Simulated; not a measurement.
**Single-point calculation, with input and output: TbO$_{2}$**

System: TbO$_{2}$ (6 atoms in the cell).
Method: DFT, r2SCAN, plane waves, norm-conserving potentials, Ueff = 6.47 eV on Tb f.

The structure is a generated one, with these elements put on the sites of a known structure type; it need not be a known phase.

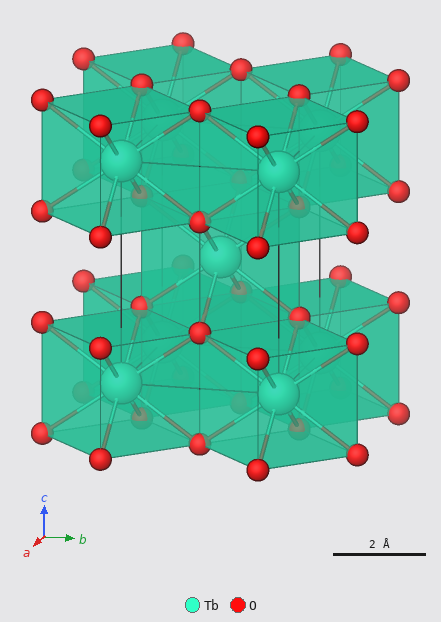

Figure 1. The input geometry (polyhedral view of the cell of the calculation, seen slightly off an axis; polyhedra are completed across the faces of the cell).

**Input file**
```yaml
crystal:
  lattice:
    - [2.52019798, 2.52019798, 0.0]
    - [-2.52019798, 2.52019798, 0.0]
    - [0.0, 0.0, 5.04039597]
  atoms:
    - { symbol: Tb, position: [0.0, 0.0, 0.0], spin: 6.7 }
    - { symbol: Tb, position: [0.5, 0.5, 0.5], spin: -6.7 }
    - { symbol: O, position: [0.5, 0.0, 0.25] }
    - { symbol: O, position: [0.0, 0.5, 0.75] }
    - { symbol: O, position: [0.5, 0.0, 0.75] }
    - { symbol: O, position: [0.0, 0.5, 0.25] }
kpoints:
  mp_grid: { grid: [5, 5, 4], shift: [0, 0, 0] }
magnetization:
  spin_polarized: true
scf:
  occupations: { method: fermi_dirac }
  algorithm: density_mixing
hamiltonian:
  pseudopotentials: { kind: nc }
  xc: r2scan
  hubbard:
    sites: [{ species: Tb, l: f, u_eff: 6.47 }]
    projectors: all-electron-ortho-atomic
basis:
  ecutwfc: 500
  xc_grid: 4
output:
  forces: true
  stress: true
  eigenvalues: true
```

Machine: 1 thread of AMD EPYC (Zen 4), 64 GiB of memory available, shared host.

Run as:
```bash
dft run input.yaml --threads 1 --pin off --max-ram 2560MiB --backend cpu --events-out ev --progress --plain --runs-dir out
```

**Log**
```
Error: no pseudopotential record for Tb at [file] Nothing was run.
  By this build's list the table `kind: nc`, `accuracy: standard` of `hamiltonian.pseudopotentials` has no Tb in this build's library.
Fix: take Tb from another table that serves this run, or name a record of your own for Tb alone.
  `kind`, and `accuracy` or `source` (`level` with this project's own files alone, `core` of norm-conserving files with no table named), under `hamiltonian.pseudopotentials` apply to every element of the deck. For PBE this build's library has files of Tb, which may not all serve this run, under
    kind: nc       accuracy: lanthanide_3plus (`lanthanide_3plus` for 3+ ions alone)
    kind: paw      source: dft or jth, or accuracy: standard or stringent (the limits of `source: dft`: that key's Limitations)
  To change Tb alone, name a record of the deck's `kind` under `hamiltonian.pseudopotentials.paw`, as `Tb: <path>` (`python -m dft.pseudopotential add <file.upf> <file.paw>` makes one from a UPF file).
  `python` is the interpreter of the environment that holds the engine's wheel, or a checkout's `.venv/bin/python`.
```

**What the run reported**

```tsv
quantity	value
outcome	refused by the program
space group (tolerance 0.01 Å)	Fm-3m (225)
```

**Diagnosis**

Settings chosen away from the usual ones: hamiltonian.pseudopotentials set to {"kind": "nc"} (from {"kind": "paw"}); basis.xc_grid set to 4; scf.algorithm set to density_mixing. The program refused the input: “no pseudopotential record for Tb at [file] Nothing was run. By this build's list the table `kind: nc`, `accuracy: standard` of `hamiltonian.pseudopotentials` has no Tb in this build's library. Fix: take Tb from another table that serves this run, or name a record of your own for Tb alone …”

Cost: the run behind this (6 atoms in its input) lasted 0.04 s of wall time on one thread of AMD EPYC 9R14 (Zen 4). The machine was shared, and the program was a development build.
